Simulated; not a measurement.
# AlH7O3Si2: molecular dynamics

Aim: follow the molecule's vibrations and see whether its bonds hold. The start is relaxed first. Runs: 40 steps of 2 fs under a Langevin thermostat at 1000 K; 100 steps of 0.5 fs under a Nosé-Hoover thermostat at 300 K; 40 steps of 3 fs under a Nosé-Hoover thermostat at 200 K.

Program: an electronic-structure code. Level of theory: RKS PBE0-D4/STO-3G. These are calculated values, not measurements.

1 further run of the same task is left out (it didn't finish).

**1. The structure to begin with**

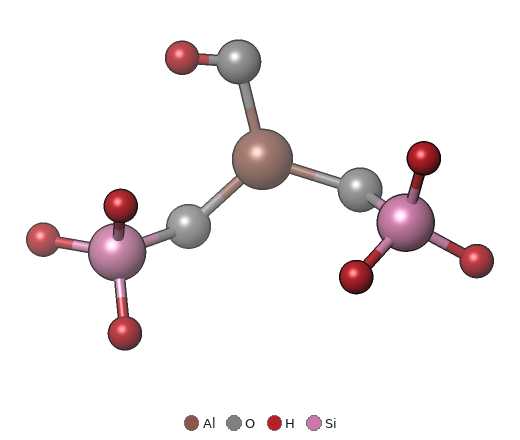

The starting structure, seen from a chosen angle (aluminium brown, oxygen grey, hydrogen red, silicon pink).

Coordinates:

```xyz
13

Al    0.0000    0.0000    0.0000
O     0.0000    0.0000    1.7800
H    -0.9095   -0.2814    2.1171
O     1.5415    0.0000   -0.8900
Si    2.3874   -1.3760   -1.3520
H     1.4599   -2.3514   -1.9176
H     3.3882   -1.0195   -2.3535
H     3.0504   -1.9546   -0.1870
O    -1.5415    0.0000   -0.8900
Si   -2.6907   -1.2238   -0.8267
H    -2.2881   -2.2198    0.1620
H    -3.9833   -0.6595   -0.4496
H    -2.8007   -1.8572   -2.1376
```

**2. Preparing the start**

input.yaml reads:

```yaml
crystal:
  periodic: [false, false, false]
  atoms:
    - { symbol: Al, position_ang: [0.0, 0.0, 0.0] }
    - { symbol: O, position_ang: [0.0, 0.0, 1.78] }
    - { symbol: H, position_ang: [-0.9095, -0.2814, 2.1171] }
    - { symbol: O, position_ang: [1.5415, 0.0, -0.89] }
    - { symbol: Si, position_ang: [2.3874, -1.376, -1.352] }
    - { symbol: H, position_ang: [1.4599, -2.3514, -1.9176] }
    - { symbol: H, position_ang: [3.3882, -1.0195, -2.3535] }
    - { symbol: H, position_ang: [3.0504, -1.9546, -0.187] }
    - { symbol: O, position_ang: [-1.5415, 0.0, -0.89] }
    - { symbol: Si, position_ang: [-2.6907, -1.2238, -0.8267] }
    - { symbol: H, position_ang: [-2.2881, -2.2198, 0.162] }
    - { symbol: H, position_ang: [-3.9833, -0.6595, -0.4496] }
    - { symbol: H, position_ang: [-2.8007, -1.8572, -2.1376] }
basis:
  gaussian: { orbitals: STO-3G }
hamiltonian:
  xc: pbe0
  dispersion: d4
relax:
  f_tol: 0.02
  max_steps: 40
```

Command:

```sh
dft run input.yaml --threads 1 --pin off --max-ram 2048MiB --backend cpu --events-out ev --progress --plain --runs-dir out
```

What it wrote (excerpt; [...] marks lines left out):

```text
Warning: RAYON_NUM_THREADS=1 ignored (pool sized by the plan → 1); use --threads N
[...]
Functional definition: PBE0
[...]
658 factors; integrals over basis functions are off by at most 2.3e-5 eV
[...]
mean field -28247.33174236 eV, -1038.0702948026 hartree, gradient 3.6e-5 eV, S^2 0.000000; 0 other end points of the search recorded, 0 dependent functions left out
[...]
reference -28247.33176274 eV, -1038.0702955516 hartree; 36, 36 occupied and 13, 13 virtual orbitals, 658 factors
relax step   1: F+E_penalty+E_count = -28247.58681477 eV  Δ(F+E_penalty+E_count) = +0.000e0 eV  max|allowed force component| = 2.220e0 eV/Å  Δτ_max = 0.0000 Å  (23 SCF iters, accepted)
[...]
relax step   7: F+E_penalty+E_count = -28248.23802238 eV  Δ(F+E_penalty+E_count) = -1.347e-2 eV  max|allowed force component| = 2.975e-1 eV/Å  Δτ_max = 0.0559 Å  (25 SCF iters, accepted)
[...]
relax step  10: F+E_penalty+E_count = -28248.32389660 eV  Δ(F+E_penalty+E_count) = -2.123e-2 eV  max|allowed force component| = 3.908e-1 eV/Å  Δτ_max = 0.1996 Å  (25 SCF iters, accepted)
[...]
relax step  13: F+E_penalty+E_count = -28248.36572534 eV  Δ(F+E_penalty+E_count) = +5.218e-4 eV  max|allowed force component| = 3.485e-1 eV/Å  Δτ_max = 0.1951 Å  (26 SCF iters, rejected (line search))
[...]
relax step  14: F+E_penalty+E_count = -28248.37380547 eV  Δ(F+E_penalty+E_count) = -7.558e-3 eV  max|allowed force component| = 5.656e-2 eV/Å  Δτ_max = 0.0972 Å  (25 SCF iters, accepted)
[...]
660 factors; integrals over basis functions are off by at most 2.8e-5 eV
```

**3. The output, continued: start relaxed**

Output, continued (excerpt; [...] marks lines left out):

```text
mean field -28248.10876128 eV, -1038.0988497211 hartree, gradient 1.6e-5 eV, S^2 0.000000; 0 other end points of the search recorded, 0 dependent functions left out
[...]
reference -28248.10878095 eV, -1038.0988504440 hartree; 36, 36 occupied and 13, 13 virtual orbitals, 660 factors
[...]
Atom 9 at    -2.484187    -1.561495    -0.553382 Å, force     0.007826    -0.000688    -0.004324 eV/Å
Atom 10 at    -2.734972    -2.253836     0.696894 Å, force     0.000650     0.000843     0.001167 eV/Å
Atom 11 at    -3.215626    -0.308865    -0.494160 Å, force     0.001039     0.001164     0.000598 eV/Å
Atom 12 at    -3.028785    -2.354424    -1.631280 Å, force     0.000747    -0.001331    -0.000387 eV/Å
Dipole moment:    -0.309273    -0.083763    -0.024134 e Å
```

It took 96 s on 1 thread of Arm Neoverse V1, shared host; peak memory 0.13 GiB.

Relaxation path:

```csv
step,energy from step 1 (eV),largest force component (eV/Å)
1,0.0000,2.2200
2,-0.4662,1.1948
3,-0.5557,0.8026
4,-0.6015,0.1969
5,-0.6249,0.1281
6,-0.6377,0.3894
7,-0.6512,0.2975
8,-0.6893,0.1281
9,-0.7159,0.3958
10,-0.7371,0.3908
11,-0.7706,0.2244
12,-0.7794,0.0954
13x,-0.7789,0.3485
14,-0.7870,0.0566
15,-0.7910,0.1315
16,-0.7926,0.2949
17,-0.7995,0.1395
18,-0.8063,0.0194
19,-0.8077,0.2467
20,-0.8111,0.0791
21,-0.8127,0.0451
22,-0.8135,0.0585
23,-0.8138,0.0306
24,-0.8142,0.0211
25,-0.8142,0.0091
```

Step 1 is the start. 1 step was tried and not accepted (13; marked x where the table lists them).

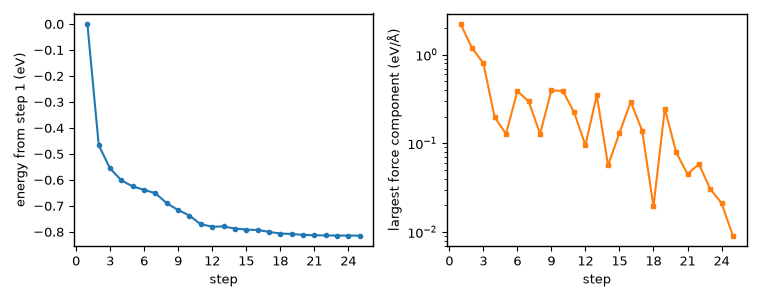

How energy and force went from step to step.

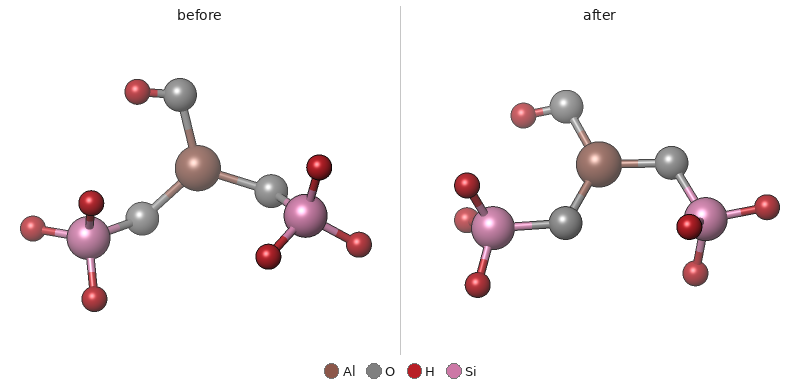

Before and after, at one scale.

After: Bond lengths: Al1–O2 1.701 Å, O2–H3 1.016 Å, Al1–O4 1.681 Å, O4–Si5 1.688 Å, Si5–H6 1.450 Å, Si5–H7 1.445 Å, Si5–H8 1.450 Å, Al1–O9 1.686 Å, O9–Si10 1.683 Å, Si10–H11 1.451 Å, Si10–H12 1.452 Å, Si10–H13 1.445 Å. Angles (14 of 18 angles, heavy atoms first): O2–Al1–O4 116.7°, O2–Al1–O9 126.3°, O4–Al1–O9 117.1°, Al1–O4–Si5 118.3°, Al1–O9–Si10 121.5°, Al1–O2–H3 105.8°, O4–Si5–H6 112.7°, O4–Si5–H7 107.4°, O4–Si5–H8 112.7°, O9–Si10–H11 112.2°, O9–Si10–H12 112.6°, O9–Si10–H13 108.4°, H6–Si5–H7 108.1°, H6–Si5–H8 107.6°.

**4. Run 1**

40 steps of 2 fs under a Langevin thermostat at 1000 K, from the relaxed start.

input.yaml reads:

```yaml
crystal:
  periodic: [false, false, false]
  atoms:
    - { symbol: Al, position_ang: [0.097564, -0.345734, 0.151084] }
    - { symbol: O, position_ang: [-0.460666, 0.592456, 1.454912] }
    - { symbol: H, position_ang: [-1.464775, 0.444153, 1.492141] }
    - { symbol: O, position_ang: [1.742276, -0.266362, -0.185193] }
    - { symbol: Si, position_ang: [2.343212, -1.183988, -1.468215] }
    - { symbol: H, position_ang: [1.756072, -0.817655, -2.742443] }
    - { symbol: H, position_ang: [3.766109, -0.941824, -1.544595] }
    - { symbol: H, position_ang: [2.138309, -2.607517, -1.28274] }
    - { symbol: O, position_ang: [-0.840932, -1.338111, -0.837922] }
    - { symbol: Si, position_ang: [-2.484187, -1.561495, -0.553382] }
    - { symbol: H, position_ang: [-2.734972, -2.253836, 0.696894] }
    - { symbol: H, position_ang: [-3.215626, -0.308865, -0.49416] }
    - { symbol: H, position_ang: [-3.028785, -2.354424, -1.63128] }
basis:
  gaussian: { orbitals: STO-3G }
hamiltonian:
  xc: pbe0
  dispersion: d4
md:
  timestep: 2.0
  n_steps: 40
  ensemble: nvt_langevin
  temperature: 1000.0
  initial_velocities: maxwell_boltzmann
  seed: 408732
  friction: 0.02
```

Command:

```sh
dft run input.yaml --threads 1 --pin off --max-ram 2048MiB --backend cpu --events-out ev --progress --plain --runs-dir out
```

What it wrote (excerpt; [...] marks lines left out):

```text
Warning: RAYON_NUM_THREADS=1 ignored (pool sized by the plan → 1); use --threads N
[...]
[... 1 set-up line as earlier in the session ...]
[...]
669 factors; integrals over basis functions are off by at most 2.6e-5 eV
[...]
mean field -28248.13020921 eV, -1038.0996379182 hartree, gradient 6.5e-5 eV, S^2 0.000000; 0 other end points of the search recorded, 0 dependent functions left out
[...]
reference -28248.13022883 eV, -1038.0996386392 hartree; 36, 36 occupied and 13, 13 virtual orbitals, 669 factors
[...]
Atom 8 at    -1.046769    -0.653976    -0.763852 Å, force     0.518375     0.065808    -2.156741 eV/Å
Atom 9 at    -2.537927    -1.184340    -0.548524 Å, force    -3.826423     1.670363     1.252288 eV/Å
Atom 10 at    -3.129827    -0.431128     0.590008 Å, force     0.611767    -1.044643     0.087414 eV/Å
Atom 11 at    -3.584192    -0.778250    -1.455153 Å, force     0.633398     0.021534    -1.002334 eV/Å
Atom 12 at    -2.693052    -2.579534    -0.479397 Å, force     0.182480    -1.222617     0.442534 eV/Å
Dipole moment:    -0.347523    -0.413298     0.007435 e Å
```

Wall time 2.5 min (1 thread of Arm Neoverse V1, shared host); peak memory 0.13 GiB.

**5. The trajectory**

The trajectory, every 2 steps (energies from step 0):

```csv
time (fs),T (K),potential energy change (meV/atom)
0.0,923,0.0
4.0,702,35.5
8.0,637,80.5
12.0,691,72.5
16.0,933,55.6
20.0,738,67.0
24.0,758,56.1
28.0,773,45.9
32.0,597,72.6
36.0,511,82.6
40.0,664,77.9
44.0,587,88.8
48.0,595,83.9
52.0,764,77.3
56.0,940,75.4
60.0,868,98.1
64.0,664,114.2
68.0,941,82.4
72.0,1093,70.8
76.0,743,97.1
80.0,911,96.3
```

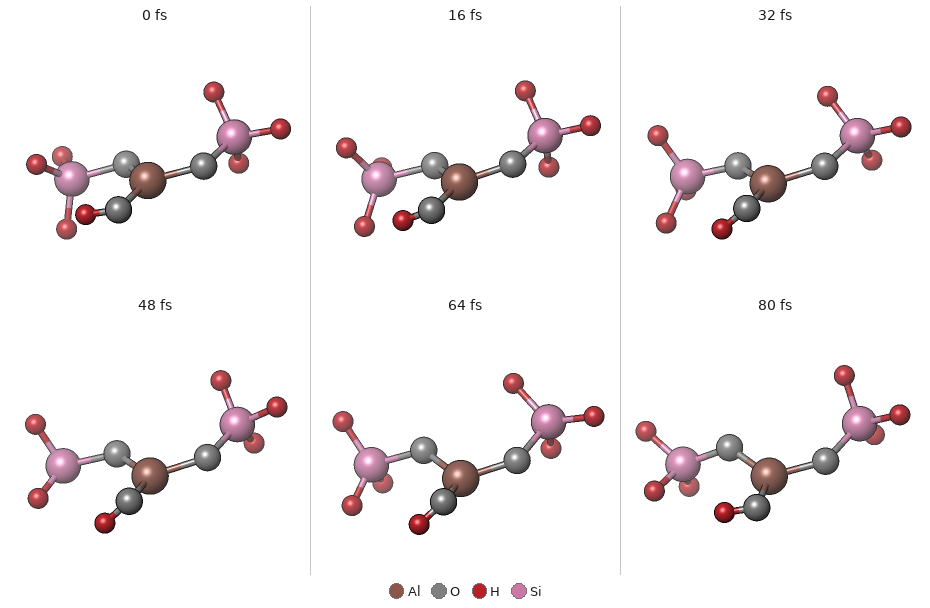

The system at six times, viewed from a free direction. Sticks join atoms within a bonding distance in each frame.

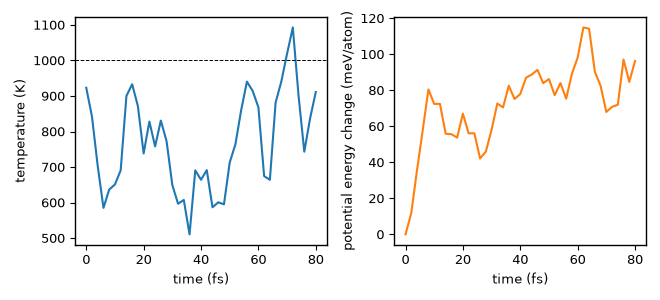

Time series of the run, each on its own scale. The dashed line is the set temperature.

**6. Frames from the trajectory**

Positions (Å) and forces (eV/Å):

```xyz
13
time_fs=10.0 T=651 dE=0.9413
Al    0.180   -0.329    0.181   -4.940   -0.714    0.292
O    -0.403    0.644    1.506    0.205   -0.949   -1.027
H    -1.358    0.273    1.496   -0.066    0.374    0.399
O     1.677   -0.386   -0.313    1.977    1.797    1.246
Si    2.342   -1.200   -1.514    1.941   -2.144    0.429
H     1.608   -0.993   -2.692    0.020    0.471   -1.513
H     3.789   -0.976   -1.365   -0.514    0.262   -0.930
H     2.211   -2.605   -1.222   -0.026   -0.390   -0.199
O    -0.886   -1.329   -0.816    2.259    1.179    1.524
Si   -2.510   -1.548   -0.534    0.032   -0.282   -0.868
H    -2.873   -1.978    0.824   -0.120    0.391   -0.377
H    -3.167   -0.390   -1.078   -0.614    0.511    0.705
H    -2.905   -2.533   -1.511   -0.155   -0.506    0.320
13
time_fs=20.0 T=738 dE=0.8714
Al    0.124   -0.366    0.201    0.336    0.662    0.700
O    -0.284    0.663    1.477   -2.703   -0.172    1.645
H    -1.291    0.422    1.825    2.979    0.487   -1.332
O     1.668   -0.480   -0.330    0.897    1.352    0.669
Si    2.369   -1.279   -1.565    0.258   -2.069   -0.083
H     1.871   -1.085   -2.883   -0.897    0.145   -0.555
H     3.748   -0.888   -1.821    0.004   -0.209    0.785
H     2.165   -2.732   -1.210    0.687    1.065   -0.635
O    -0.861   -1.235   -0.741   -3.179   -1.523   -1.144
Si   -2.563   -1.502   -0.553    1.681    2.765    1.024
H    -2.918   -1.363    0.882    0.131   -0.889   -0.617
H    -3.338   -0.327   -1.046    0.462   -1.049   -0.345
H    -2.792   -2.742   -1.207   -0.656   -0.565   -0.111
13
time_fs=30.0 T=649 dE=0.7554
Al    0.114   -0.379    0.225    1.611   -1.058   -1.849
O    -0.172    0.699    1.459   -1.506    0.281    1.829
H    -1.050    0.402    1.942    1.202    0.474   -0.830
O     1.728   -0.490   -0.295   -0.212   -0.389    0.082
Si    2.409   -1.361   -1.600   -1.536    0.514   -0.053
H     1.551   -0.992   -2.814    1.350   -0.614    1.013
H     3.808   -0.881   -1.683   -0.797   -0.393   -0.217
H     2.390   -2.857   -1.425    0.049    1.240   -0.136
O    -0.998   -1.172   -0.730    2.922    0.397   -0.229
Si   -2.553   -1.429   -0.584   -4.224    0.748    1.716
H    -3.059   -1.345    0.844    0.518    0.604   -1.231
H    -3.365   -0.538   -1.480    0.633   -0.675    0.766
H    -2.928   -2.768   -0.796   -0.011   -1.130   -0.860
13
time_fs=40.0 T=664 dE=1.0129
Al    0.178   -0.435    0.226    0.996    1.864    1.248
O    -0.084    0.773    1.528    2.063   -0.998   -2.732
H    -0.849    0.398    2.012   -1.923   -0.737    1.144
O     1.817   -0.498   -0.277   -0.871   -1.129   -0.311
Si    2.428   -1.387   -1.619    0.069    1.386   -0.991
H     1.693   -1.029   -2.921    0.978   -0.271    1.585
H     3.813   -0.933   -1.565   -0.306    0.274   -0.558
H     2.714   -2.810   -1.748   -0.916   -0.142    0.710
O    -0.975   -1.129   -0.727    0.642   -0.410   -0.190
Si   -2.596   -1.417   -0.591   -0.127   -0.079   -1.730
H    -2.990   -1.101    0.767   -0.605   -0.030   -0.059
H    -3.194   -0.573   -1.692   -0.004   -0.671    1.341
H    -2.856   -2.841   -0.959    0.005    0.944    0.543
13
time_fs=50.0 T=713 dE=1.1213
Al    0.241   -0.471    0.258    0.768    1.374    0.223
O    -0.003    0.713    1.550    3.231   -0.264   -3.126
H    -0.757    0.366    2.023   -3.183   -1.183    1.978
O     1.879   -0.536   -0.270   -0.907   -0.774   -0.330
Si    2.486   -1.356   -1.655   -0.502    1.056   -0.440
H     1.958   -0.901   -2.949   -0.776   -0.554    0.573
H     3.763   -0.756   -1.891    0.872   -0.365    0.617
H     2.555   -2.833   -1.636   -0.113    0.730    0.220
O    -0.957   -1.041   -0.774   -0.272   -0.325    0.450
Si   -2.607   -1.381   -0.612    1.486   -0.460   -4.489
H    -3.250   -0.975    0.488   -1.267    0.448    3.495
H    -3.357   -0.608   -1.599    0.479   -0.036   -0.009
H    -2.869   -2.756   -1.072    0.184    0.352    0.840
13
time_fs=60.0 T=868 dE=1.2756
Al    0.272   -0.487    0.321    0.309   -2.326   -4.387
O     0.073    0.606    1.498   -1.858    1.377    3.977
H    -0.700    0.368    2.178    1.527    0.462   -1.642
O     1.874   -0.611   -0.242   -0.700    0.676    0.647
Si    2.557   -1.224   -1.669   -0.878   -0.797    4.138
H     1.716   -0.902   -2.680   -1.109    0.933   -2.815
H     3.920   -0.773   -1.685    0.275   -0.086   -0.476
H     2.324   -2.630   -1.449    0.836   -0.578   -0.596
O    -0.982   -0.928   -0.805    0.629    0.175    1.246
Si   -2.614   -1.334   -0.623    1.063   -2.010    0.900
H    -3.318   -1.228    0.630    0.203    0.963    0.445
H    -3.330   -0.638   -1.618   -0.620    0.348   -0.723
H    -2.789   -2.811   -0.702    0.323    0.863   -0.714
13
time_fs=70.0 T=1019 dE=0.8835
Al    0.255   -0.544    0.266    0.625    1.037    1.220
O     0.135    0.538    1.558    0.300    0.220    0.661
H    -0.683    0.576    2.164    0.189   -0.570   -0.881
O     1.830   -0.685   -0.227    0.367    0.408    0.473
Si    2.580   -1.192   -1.608   -0.667   -1.836    0.637
H     1.860   -0.807   -2.768   -0.102    0.541   -0.859
H     3.979   -0.894   -1.659    0.253    0.572    0.011
H     2.530   -2.653   -1.621    0.076    0.178   -0.119
O    -0.981   -0.780   -0.746   -2.446   -0.590   -1.627
Si   -2.610   -1.277   -0.588    2.525    1.193    1.736
H    -2.959   -0.867    0.840   -0.435   -0.536   -1.657
H    -3.431   -0.826   -1.681   -0.232    0.503    0.151
H    -2.533   -2.680   -0.740   -0.453   -1.121    0.253
13
time_fs=80.0 T=911 dE=1.2515
Al    0.210   -0.554    0.233    2.636    2.056    2.612
O     0.177    0.473    1.664    4.934   -2.107   -2.425
H    -0.740    0.580    1.819   -5.317    0.785    1.104
O     1.800   -0.733   -0.239   -0.402   -0.478    0.162
Si    2.596   -1.244   -1.601    1.392    1.426   -0.717
H     2.242   -0.559   -2.821   -0.946   -0.272   -0.186
H     3.939   -0.634   -1.544   -0.299   -0.892    0.551
H     2.667   -2.667   -1.875   -0.117   -0.009    0.276
O    -1.047   -0.654   -0.764    0.518    0.066   -2.157
Si   -2.538   -1.184   -0.548   -3.826    1.670    1.252
H    -3.130   -0.431    0.590    0.612   -1.045    0.087
H    -3.584   -0.778   -1.455    0.633    0.021   -1.002
H    -2.693   -2.579   -0.479    0.182   -1.223    0.443
```

On run 1: Against a set 1000 K the second half averages 803 K with a spread of 143 K; 87 meV/atom has gone into potential energy, and a thermostat that acts over some 50 fs has not made it up in 80 fs. A step of 2 fs is long for atoms as light as 1 u, and this run prints no conserved energy by which to check it. The bonding pattern survives the run.

**7. Run 2**

100 steps of 0.5 fs under a Nosé-Hoover thermostat at 300 K, from the relaxed start.

Changes to input.yaml since step 4:

```diff
@@ -22,8 +22,8 @@
 md:
-  timestep: 2.0
-  n_steps: 40
-  ensemble: nvt_langevin
-  temperature: 1000.0
+  timestep: 0.5
+  n_steps: 100
+  ensemble: nvt_nose_hoover
+  temperature: 300.0
   initial_velocities: maxwell_boltzmann
-  seed: 408732
-  friction: 0.02
+  seed: 345862
+  nose_hoover: { tau: 1.0, chain_length: 1 }
```

Command:

```sh
dft run input.yaml --threads 1 --pin off --max-ram 2048MiB --backend cpu --events-out ev --progress --plain --runs-dir out
```

What it wrote (excerpt; [...] marks lines left out):

```text
Warning: RAYON_NUM_THREADS=1 ignored (pool sized by the plan → 1); use --threads N
[...]
[... 1 set-up line as earlier in the session ...]
[...]
669 factors; integrals over basis functions are off by at most 2.6e-5 eV
[...]
mean field -28248.13020921 eV, -1038.0996379182 hartree, gradient 6.5e-5 eV, S^2 0.000000; 0 other end points of the search recorded, 0 dependent functions left out
[...]
reference -28248.13022883 eV, -1038.0996386392 hartree; 36, 36 occupied and 13, 13 virtual orbitals, 669 factors
[...]
md step    36: t =    18.00 fs  T =   298.9 K  F+E_penalty+E_count = -28248.18111162 eV  E_kin = 0.425062 eV  conserved = -28247.97389708 eV  (28 SCF iters, 3 dispersion substeps)
[...]
md step    48: t =    24.00 fs  T =   268.5 K  F+E_penalty+E_count = -28248.14203673 eV  E_kin = 0.381780 eV  conserved = -28247.97325758 eV  (28 SCF iters, 3 dispersion substeps)
md step    49: t =    24.50 fs  T =   283.9 K  F+E_penalty+E_count = -28248.15589364 eV  E_kin = 0.403686 eV  conserved = -28247.97359098 eV  (24 SCF iters, 3 dispersion substeps)
```

**8. More of the same log: dynamics from the start**

The log, continued (excerpt; [...] marks lines left out):

```text
md step    50: t =    25.00 fs  T =   306.8 K  F+E_penalty+E_count = -28248.16902733 eV  E_kin = 0.436213 eV  conserved = -28247.97392672 eV  (28 SCF iters, 3 dispersion substeps)
[...]
md step    62: t =    31.00 fs  T =   300.2 K  F+E_penalty+E_count = -28247.99793547 eV  E_kin = 0.426876 eV  conserved = -28247.97370886 eV  (28 SCF iters, 3 dispersion substeps)
[...]
Atom 9 at    -2.497876    -1.505728    -0.611141 Å, force    -0.466286    -0.060810    -0.385541 eV/Å
Atom 10 at    -2.970579    -2.716051    -0.039064 Å, force    -0.270204    -0.639768     0.353209 eV/Å
Atom 11 at    -3.077595    -0.443349     0.183703 Å, force     0.199288     0.216419     0.072726 eV/Å
Atom 12 at    -3.147150    -1.423554    -1.916804 Å, force     0.508476     0.120321     0.129809 eV/Å
Dipole moment:    -0.379719     0.017413    -0.104613 e Å
```

Wall time 6.3 min (1 thread of Arm Neoverse V1, shared host); peak memory 0.13 GiB.

(Continued in part 2 of 2.)
